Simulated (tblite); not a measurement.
CH5BrClGaN (charge −1): geometry relaxation (part 1 of 2)

CH5BrClGaN, charge −1, SMILES C[NH][GaH-]([Cl])[Br], computed with GFN2-xTB geometry optimisation, gas phase (tblite 0.8.0).

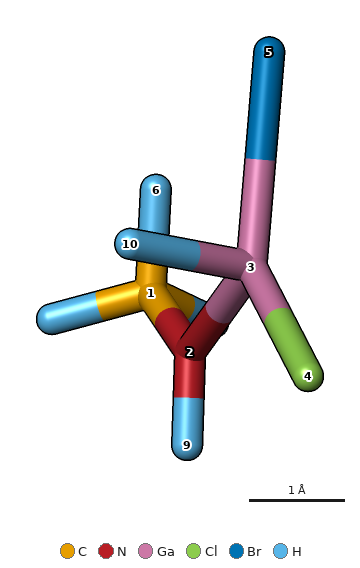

**Figure 1.** The structure as given in the input (stick view, seen at an oblique angle; atoms are numbered from 1 in the order of the input). Sticks mark near contacts.

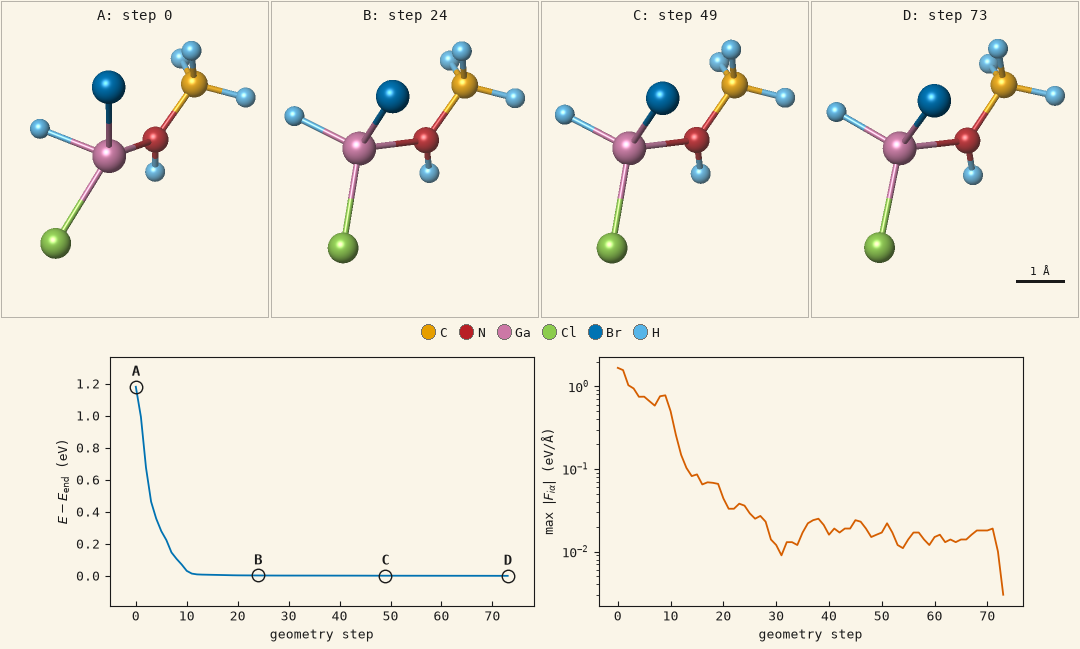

**Figure 2.** Frames of the relaxation (ball-and-stick view, seen at a tilt) above the curves, on which the letters mark them (steps are counted from 0).

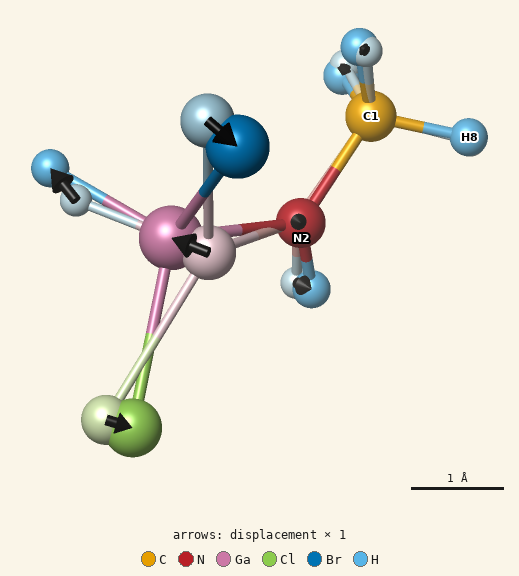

**Figure 3.** Start (faint) and end (solid) with the displacements as black arrows, at true length (ball-and-stick view, seen at a tilt). The two geometries are laid on each other by the best rigid fit. The energy falls by 1.181 eV in 73 geometry steps. Largest force component: 1.7 eV/Å at the start, 0.003 eV/Å at the end. The largest move after the best rigid fit is that of H10, 0.49 Å. Largest moves by element: H 0.49 Å, Ga 0.47 Å, Br 0.44 Å, Cl 0.30 Å, N 0.16 Å, C 0.02 Å. Among the contacts that change: Ga3–Br5 2.265 → 2.322 Å, N2–Ga3 1.830 → 1.875 Å, N2–H9 0.984 → 1.015 Å, Ga3–H10 1.595 → 1.571 Å. Among the angles that change: Cl4–Ga3–H10 80.7° → 109.5°, Br5–Ga3–H10 85.1° → 104.2°, N2–Ga3–Br5 121.1° → 105.6°. (Atoms are counted from 1 in the order of the input.)

The input that produced these results follows, with the program's output.

**The input**
```
{"job": {"kind": "relax", "xc": "GFN2-xTB", "basis": "xTB"}, "charge": -1, "multiplicity": 1}
C     -1.117800    -0.681800    -0.199000
N     -0.211300     0.424600    -0.373500
Ga     1.380200     0.624700     0.507600
Cl     2.554500     2.385900     0.107700
Br     2.096800    -0.925800     1.995600
H     -0.730600    -1.431900     0.482300
H     -1.339800    -1.177400    -1.163000
H     -2.085900    -0.334400     0.236600
H     -0.489200     1.142500    -0.986100
H      2.469900    -0.008500    -0.470600
```

The first line tells a small driver script what to run in tblite; the rest is the geometry in Å.

Command:
```bash
OMP_NUM_THREADS=1 python <driver script> task.json out
```

**Log**
```
step      E/eV     max force
  0    -484.65011    2.224
  1    -484.83798    1.960
  2    -485.15579    1.188
  3    -485.36783    1.317
  4    -485.47343    1.105
  5    -485.55172    0.973
  6    -485.60783    0.868
  7    -485.68477    0.685
  8    -485.72515    0.812
  9    -485.76015    0.834
 10    -485.80002    0.515
 11    -485.81704    0.335
 12    -485.82193    0.164
 13    -485.82330    0.115
 14    -485.82398    0.086
 15    -485.82470    0.088
 16    -485.82531    0.075
 17    -485.82599    0.083
 18    -485.82673    0.075
 19    -485.82744    0.069
 20    -485.82789    0.045
 21    -485.82811    0.036
 22    -485.82828    0.039
 23    -485.82849    0.042
 24    -485.82871    0.040
 25    -485.82888    0.030
 26    -485.82901    0.039
 27    -485.82913    0.038
 28    -485.82923    0.026
 29    -485.82929    0.020
 30    -485.82932    0.013
 31    -485.82933    0.013
 32    -485.82935    0.014
 33    -485.82938    0.017
 34    -485.82940    0.016
 35    -485.82943    0.020
 36    -485.82946    0.023
 37    -485.82952    0.025
 38    -485.82958    0.028
 39    -485.82964    0.026
 40    -485.82967    0.016
 41    -485.82970    0.020
 42    -485.82973    0.017
 43    -485.82977    0.022
 44    -485.82982    0.027
 45    -485.82990    0.035
 46    -485.83000    0.038
 47    -485.83008    0.028
 48    -485.83013    0.021
 49    -485.83016    0.022
 50    -485.83020    0.020
 51    -485.83025    0.026
 52    -485.83029    0.022
 53    -485.83032    0.015
 54    -485.83034    0.014
 55    -485.83036    0.016
 56    -485.83039    0.018
 57    -485.83042    0.018
 58    -485.83044    0.017
 59    -485.83046    0.015
 60    -485.83049    0.016
 61    -485.83053    0.016
 62    -485.83056    0.014
 63    -485.83058    0.017
 64    -485.83061    0.016
 65    -485.83064    0.015
 66    -485.83067    0.015
 67    -485.83070    0.019
 68    -485.83073    0.022
 69    -485.83077    0.023
 70    -485.83084    0.024
 71    -485.83091    0.021
 72    -485.83095    0.011
 73    -485.83096    0.003
```

**Trajectory as extended XYZ (Å, eV, eV/Å), 46 of the 74 frames kept, from step=0 to step=73**
```
10
Properties=species:S:1:pos:R:3:forces:R:3 step=0 energy=-484.65011
C    -1.1178   -0.6818   -0.1990   -1.0620   0.5090  -0.3290
N    -0.2113    0.4246   -0.3735    0.5150  -0.9540   1.2550
Ga    1.3802    0.6247    0.5076    1.6780  -0.0920  -1.4560
Cl    2.5545    2.3859    0.1077   -0.3570   1.1840   0.6940
Br    2.0968   -0.9258    1.9956   -0.3240  -0.4520   1.5540
H    -0.7306   -1.4319    0.4823    0.3540   0.0070   0.0460
H    -1.3398   -1.1774   -1.1630    0.0060   0.0470   0.1920
H    -2.0859   -0.3344    0.2366    0.0900  -0.2330  -0.2130
H    -0.4892    1.1425   -0.9861   -0.8120   0.6730  -0.7560
H     2.4699   -0.0085   -0.4706   -0.0860  -0.6880  -0.9870
10
Properties=species:S:1:pos:R:3:forces:R:3 step=2 energy=-485.15579
C    -1.1605   -0.6691   -0.2053    1.0340  -0.4150   0.3660
N    -0.1987    0.4076   -0.3340   -0.5060   0.8970  -0.5630
Ga    1.4805    0.6139    0.4275    0.7590  -0.4950  -0.4580
Cl    2.5331    2.4555    0.1491   -0.2950   0.7300   0.5360
Br    2.0755   -0.9465    2.0820   -0.4180   0.2840   0.4960
H    -0.7172   -1.4249    0.4779   -0.2390   0.3080  -0.2870
H    -1.3414   -1.1751   -1.1563   -0.1400   0.0090  -0.1730
H    -2.0905   -0.3436    0.2273   -0.7270   0.1790   0.1560
H    -0.5212    1.1503   -1.0008    0.2000  -0.8350   0.8210
H     2.4675   -0.0502   -0.5300    0.3310  -0.6610  -0.8940
10
Properties=species:S:1:pos:R:3:forces:R:3 step=3 energy=-485.36783
C    -1.1654   -0.6681   -0.2026    0.9240  -0.2090   0.3530
N    -0.2000    0.4117   -0.3163   -0.3370   0.9440  -0.6340
Ga    1.5633    0.5954    0.3638   -0.1630  -0.3900   0.2020
Cl    2.5120    2.5184    0.1890   -0.3030   0.2500   0.4180
Br    2.0517   -0.9536    2.1506   -0.3810   0.6390  -0.1500
H    -0.7133   -1.4139    0.4692   -0.2490   0.0870  -0.0800
H    -1.3456   -1.1733   -1.1556   -0.1100   0.0460  -0.1780
H    -2.1099   -0.3459    0.2247   -0.4000   0.1120   0.0820
H    -0.5397    1.1404   -0.9952    0.3720  -0.7860   0.9010
H     2.4738   -0.0933   -0.5902    0.6470  -0.6930  -0.9140
10
Properties=species:S:1:pos:R:3:forces:R:3 step=5 energy=-485.55172
C    -1.1492   -0.6627   -0.1934    0.0070   0.1330  -0.0390
N    -0.2019    0.4354   -0.3058    0.2710  -0.2490   0.3610
Ga    1.6298    0.5630    0.3118   -0.3640  -0.2560   0.1730
Cl    2.4745    2.5849    0.2485   -0.3380  -0.3530   0.2790
Br    2.0106   -0.9276    2.2066   -0.2810   0.7510  -0.5510
H    -0.7151   -1.4070    0.4655   -0.0430  -0.1630   0.2010
H    -1.3521   -1.1667   -1.1580    0.0730   0.1830   0.0730
H    -2.1322   -0.3478    0.2209    0.2960  -0.0200  -0.0710
H    -0.5491    1.1152   -0.9656    0.0050   0.2780  -0.0400
H     2.5117   -0.1689   -0.6933    0.3730  -0.3050  -0.3860
10
Properties=species:S:1:pos:R:3:forces:R:3 step=6 energy=-485.60783
C    -1.1401   -0.6595   -0.1902   -0.2530   0.1090  -0.0870
N    -0.1981    0.4408   -0.2986    0.3450  -0.5010   0.5560
Ga    1.6368    0.5470    0.3044   -0.1790  -0.2060  -0.0750
Cl    2.4556    2.5941    0.2720   -0.3380  -0.4840   0.2360
Br    1.9918   -0.9000    2.2064   -0.2380   0.6620  -0.5090
H    -0.7179   -1.4086    0.4689    0.0060  -0.1710   0.2060
H    -1.3526   -1.1604   -1.1577    0.1460   0.1920   0.1150
H    -2.1328   -0.3482    0.2188    0.4180  -0.0140  -0.0740
H    -0.5491    1.1109   -0.9541   -0.0710   0.5130  -0.2560
H     2.5332   -0.1983   -0.7324    0.1630  -0.1010  -0.1110
10
Properties=species:S:1:pos:R:3:forces:R:3 step=8 energy=-485.72515
C    -1.1246   -0.6553   -0.1817   -0.2370  -0.0980   0.0120
N    -0.1806    0.4415   -0.2685   -0.0360  -0.2140   0.1600
Ga    1.6395    0.5008    0.2821    0.2520   0.1380  -0.7600
Cl    2.3939    2.5787    0.3357   -0.2730  -0.5530   0.1140
Br    1.9368   -0.7984    2.1723   -0.0880   0.1480   0.0250
H    -0.7276   -1.4200    0.4852    0.0130  -0.0560   0.0400
H    -1.3439   -1.1362   -1.1535    0.2200   0.0620   0.0210
H    -2.1139   -0.3458    0.2130    0.2150   0.1080   0.0650
H    -0.5421    1.1176   -0.9279    0.1320   0.2490  -0.0010
H     2.5894   -0.2651   -0.8194   -0.1970   0.2160   0.3250
10
Properties=species:S:1:pos:R:3:forces:R:3 step=10 energy=-485.80002
C    -1.1260   -0.6609   -0.1740    0.3090  -0.0750   0.0680
N    -0.1748    0.4325   -0.2434   -0.1260   0.2900  -0.2550
Ga    1.6578    0.4817    0.2107    0.1190  -0.0080  -0.5010
Cl    2.3341    2.5260    0.3839   -0.0970  -0.1790  -0.0140
Br    1.8955   -0.7227    2.1523   -0.0100  -0.0690   0.1760
H    -0.7339   -1.4310    0.4977   -0.0350   0.0280  -0.0790
H    -1.3223   -1.1177   -1.1512    0.0640  -0.1350  -0.1420
H    -2.0899   -0.3346    0.2163   -0.2740   0.1570   0.1890
H    -0.5244    1.1351   -0.9055    0.2030  -0.2010   0.3220
H     2.6107   -0.2905   -0.8493   -0.1530   0.1920   0.2370
10
Properties=species:S:1:pos:R:3:forces:R:3 step=11 energy=-485.81704
C    -1.1242   -0.6633   -0.1722    0.2290   0.0240   0.0390
N    -0.1747    0.4315   -0.2397   -0.0060   0.2590  -0.2000
Ga    1.6650    0.4794    0.1798   -0.0280  -0.1430  -0.1700
Cl    2.3181    2.5054    0.3933   -0.0290   0.0090  -0.0410
Br    1.8869   -0.7080    2.1511   -0.0080  -0.0410   0.0720
H    -0.7351   -1.4339    0.4997   -0.0190   0.0330  -0.0740
H    -1.3143   -1.1162   -1.1531    0.0110  -0.1390  -0.1000
H    -2.0874   -0.3285    0.2211   -0.2110   0.0810   0.1200
H    -0.5165    1.1396   -0.8971    0.1080  -0.1850   0.2580
H     2.6091   -0.2882   -0.8456   -0.0460   0.1030   0.0950
10
Properties=species:S:1:pos:R:3:forces:R:3 step=13 energy=-485.82330
C    -1.1203   -0.6611   -0.1722   -0.0150   0.0500  -0.0200
N    -0.1728    0.4350   -0.2426    0.0480  -0.0310   0.0120
Ga    1.6637    0.4750    0.1691   -0.0430  -0.1030   0.0260
Cl    2.3155    2.5004    0.3911   -0.0260   0.0250  -0.0440
Br    1.8867   -0.7091    2.1528   -0.0190  -0.0070   0.0030
H    -0.7349   -1.4335    0.4977    0.0130   0.0350  -0.0370
H    -1.3117   -1.1212   -1.1556    0.0140  -0.0450   0.0270
H    -2.0915   -0.3252    0.2257    0.0150   0.0020   0.0050
H    -0.5131    1.1386   -0.8907   -0.0210   0.0500   0.0330
H     2.6055   -0.2811   -0.8377    0.0330   0.0240  -0.0060
10
Properties=species:S:1:pos:R:3:forces:R:3 step=15 energy=-485.82470
C    -1.1195   -0.6579   -0.1733   -0.0490  -0.0150  -0.0160
N    -0.1700    0.4350   -0.2437   -0.0170  -0.0520   0.0080
Ga    1.6605    0.4672    0.1691    0.0290   0.0020   0.0280
Cl    2.3129    2.5008    0.3876   -0.0420  -0.0280  -0.0440
Br    1.8851   -0.7096    2.1533   -0.0170  -0.0220   0.0210
H    -0.7342   -1.4310    0.4947    0.0210   0.0180   0.0020
H    -1.3104   -1.1253   -1.1545    0.0060   0.0040   0.0320
H    -2.0919   -0.3242    0.2270    0.0500   0.0040  -0.0230
H    -0.5132    1.1411   -0.8859   -0.0180   0.0860   0.0080
H     2.6075   -0.2783   -0.8369    0.0370   0.0040  -0.0150
10
Properties=species:S:1:pos:R:3:forces:R:3 step=16 energy=-485.82531
C    -1.1199   -0.6567   -0.1740   -0.0210  -0.0390  -0.0040
N    -0.1690    0.4341   -0.2442   -0.0370  -0.0170  -0.0190
Ga    1.6598    0.4626    0.1687    0.0460   0.0450   0.0230
Cl    2.3097    2.4998    0.3852   -0.0440  -0.0420  -0.0440
Br    1.8833   -0.7094    2.1540   -0.0150  -0.0320   0.0310
H    -0.7334   -1.4292    0.4933    0.0210   0.0030   0.0230
H    -1.3093   -1.1272   -1.1533   -0.0100   0.0120   0.0060
H    -2.0908   -0.3232    0.2273    0.0280   0.0110  -0.0240
H    -0.5133    1.1442   -0.8824   -0.0060   0.0650   0.0230
H     2.6097   -0.2770   -0.8373    0.0370  -0.0050  -0.0160
10
Properties=species:S:1:pos:R:3:forces:R:3 step=18 energy=-485.82673
C    -1.1211   -0.6560   -0.1757    0.0570  -0.0350   0.0160
N    -0.1681    0.4319   -0.2466   -0.0090   0.0570  -0.0480
Ga    1.6610    0.4546    0.1686    0.0260   0.0680   0.0010
Cl    2.2993    2.4953    0.3772   -0.0310  -0.0270  -0.0330
Br    1.8779   -0.7111    2.1577   -0.0080  -0.0350   0.0240
H    -0.7303   -1.4254    0.4916    0.0090  -0.0250   0.0540
H    -1.3078   -1.1314   -1.1509   -0.0420   0.0080  -0.0540
H    -2.0877   -0.3203    0.2269   -0.0360   0.0130  -0.0120
H    -0.5138    1.1550   -0.8721    0.0070  -0.0040   0.0530
H     2.6174   -0.2747   -0.8393    0.0270  -0.0200  -0.0020
10
Properties=species:S:1:pos:R:3:forces:R:3 step=19 energy=-485.82744
C    -1.1209   -0.6564   -0.1764    0.0660  -0.0100   0.0150
N    -0.1677    0.4314   -0.2487    0.0230   0.0540  -0.0330
Ga    1.6625    0.4523    0.1691    0.0020   0.0420  -0.0120
Cl    2.2932    2.4925    0.3718   -0.0170   0.0010  -0.0230
Br    1.8751   -0.7135    2.1606   -0.0060  -0.0250   0.0040
H    -0.7282   -1.4239    0.4922   -0.0020  -0.0250   0.0480
H    -1.3082   -1.1334   -1.1508   -0.0420   0.0080  -0.0540
H    -2.0867   -0.3186    0.2260   -0.0400   0.0020  -0.0090
H    -0.5144    1.1614   -0.8659    0.0000  -0.0260   0.0500
H     2.6221   -0.2739   -0.8405    0.0140  -0.0210   0.0140
10
Properties=species:S:1:pos:R:3:forces:R:3 step=21 energy=-485.82811
C    -1.1188   -0.6570   -0.1768    0.0140   0.0110  -0.0020
N    -0.1660    0.4320   -0.2512    0.0320  -0.0130   0.0100
Ga    1.6641    0.4524    0.1698   -0.0060  -0.0070  -0.0170
Cl    2.2876    2.4912    0.3656   -0.0020   0.0320  -0.0120
Br    1.8726   -0.7174    2.1634   -0.0060  -0.0040  -0.0270
H    -0.7264   -1.4235    0.4948   -0.0150  -0.0010   0.0090
H    -1.3105   -1.1343   -1.1524   -0.0090   0.0200  -0.0020
H    -2.0867   -0.3175    0.2243    0.0100  -0.0130  -0.0130
H    -0.5158    1.1664   -0.8594   -0.0170  -0.0090   0.0200
H     2.6268   -0.2744   -0.8407   -0.0010  -0.0150   0.0330
10
Properties=species:S:1:pos:R:3:forces:R:3 step=23 energy=-485.82849
C    -1.1164   -0.6568   -0.1770   -0.0310  -0.0050  -0.0070
N    -0.1631    0.4316   -0.2519   -0.0100  -0.0380   0.0140
Ga    1.6646    0.4525    0.1689    0.0160  -0.0080  -0.0030
Cl    2.2849    2.4930    0.3617    0.0000   0.0250  -0.0090
Br    1.8710   -0.7197    2.1623   -0.0050   0.0030  -0.0300
H    -0.7269   -1.4236    0.4969   -0.0130   0.0080  -0.0210
H    -1.3124   -1.1329   -1.1536    0.0230   0.0190   0.0250
H    -2.0861   -0.3180    0.2225    0.0310  -0.0010  -0.0050
H    -0.5177    1.1677   -0.8544   -0.0120   0.0090   0.0070
H     2.6289   -0.2760   -0.8379    0.0000  -0.0130   0.0280
10
Properties=species:S:1:pos:R:3:forces:R:3 step=24 energy=-485.82871
C    -1.1154   -0.6567   -0.1772   -0.0360  -0.0130  -0.0040
N    -0.1613    0.4306   -0.2523   -0.0280  -0.0270   0.0080
Ga    1.6651    0.4519    0.1679    0.0220   0.0040   0.0050
Cl    2.2827    2.4945    0.3588   -0.0010   0.0160  -0.0080
Br    1.8697   -0.7208    2.1609   -0.0030   0.0040  -0.0230
H    -0.7275   -1.4234    0.4977   -0.0080   0.0020  -0.0280
H    -1.3130   -1.1317   -1.1538    0.0320   0.0080   0.0190
H    -2.0850   -0.3181    0.2213    0.0200   0.0130   0.0070
H    -0.5190    1.1688   -0.8504   -0.0030   0.0080   0.0070
H     2.6305   -0.2772   -0.8353    0.0050  -0.0150   0.0180
10
Properties=species:S:1:pos:R:3:forces:R:3 step=26 energy=-485.82901
C    -1.1154   -0.6571   -0.1777   -0.0100  -0.0060   0.0040
N    -0.1599    0.4283   -0.2526   -0.0160   0.0110   0.0020
Ga    1.6668    0.4513    0.1666    0.0050   0.0220   0.0060
Cl    2.2790    2.4969    0.3537   -0.0010   0.0040  -0.0070
Br    1.8674   -0.7224    2.1578    0.0020  -0.0010  -0.0040
H    -0.7286   -1.4232    0.4974    0.0000  -0.0200  -0.0190
H    -1.3122   -1.1302   -1.1537    0.0190  -0.0170  -0.0140
H    -2.0829   -0.3172    0.2203   -0.0200   0.0250   0.0220
H    -0.5208    1.1712   -0.8436    0.0060  -0.0010   0.0090
H     2.6334   -0.2796   -0.8307    0.0140  -0.0180   0.0010
10
Properties=species:S:1:pos:R:3:forces:R:3 step=28 energy=-485.82923
C    -1.1164   -0.6576   -0.1778    0.0120   0.0100   0.0020
N    -0.1599    0.4270   -0.2521    0.0110   0.0210   0.0110
Ga    1.6684    0.4525    0.1661   -0.0160   0.0130  -0.0040
Cl    2.2767    2.4994    0.3498    0.0010   0.0000  -0.0060
Br    1.8660   -0.7236    2.1553    0.0050  -0.0010   0.0090
H    -0.7295   -1.4246    0.4957   -0.0020  -0.0230  -0.0040
H    -1.3101   -1.1302   -1.1544   -0.0060  -0.0150  -0.0180
H    -2.0827   -0.3150    0.2211   -0.0200   0.0060   0.0090
H    -0.5219    1.1728   -0.8386    0.0040  -0.0010   0.0030
H     2.6364   -0.2828   -0.8274    0.0110  -0.0090  -0.0030
10
Properties=species:S:1:pos:R:3:forces:R:3 step=29 energy=-485.82929
C    -1.1166   -0.6576   -0.1778    0.0090   0.0080  -0.0010
N    -0.1598    0.4270   -0.2516    0.0080   0.0120   0.0140
Ga    1.6686    0.4533    0.1659   -0.0130   0.0030  -0.0060
Cl    2.2762    2.5003    0.3487    0.0020  -0.0010  -0.0050
Br    1.8658   -0.7240    2.1547    0.0050   0.0010   0.0100
H    -0.7298   -1.4255    0.4950   -0.0050  -0.0140  -0.0040
H    -1.3096   -1.1305   -1.1550   -0.0100  -0.0040  -0.0060
H    -2.0831   -0.3142    0.2215   -0.0050  -0.0050  -0.0010
H    -0.5222    1.1732   -0.8373    0.0020   0.0030   0.0000
H     2.6375   -0.2841   -0.8266    0.0060  -0.0030   0.0000
10
Properties=species:S:1:pos:R:3:forces:R:3 step=31 energy=-485.82933
C    -1.1164   -0.6574   -0.1779   -0.0020  -0.0020  -0.0020
N    -0.1597    0.4276   -0.2507   -0.0080   0.0000   0.0090
Ga    1.6683    0.4539    0.1656    0.0020  -0.0060  -0.0010
Cl    2.2761    2.5008    0.3479    0.0020  -0.0010  -0.0060
Br    1.8660   -0.7240    2.1548    0.0040   0.0050   0.0050
H    -0.7303   -1.4267    0.4944   -0.0040  -0.0020  -0.0070
H    -1.3098   -1.1306   -1.1555   -0.0050   0.0080   0.0050
H    -2.0834   -0.3142    0.2216    0.0080  -0.0090  -0.0060
H    -0.5221    1.1734   -0.8367    0.0030   0.0050   0.0000
H     2.6382   -0.2850   -0.8262    0.0010   0.0020   0.0030
```

Cost: the GFN2-xTB geometry optimisation behind this (10 atoms in its input) took 0.45 s of wall time on one thread of AMD EPYC 9R45. The host was shared with other jobs.
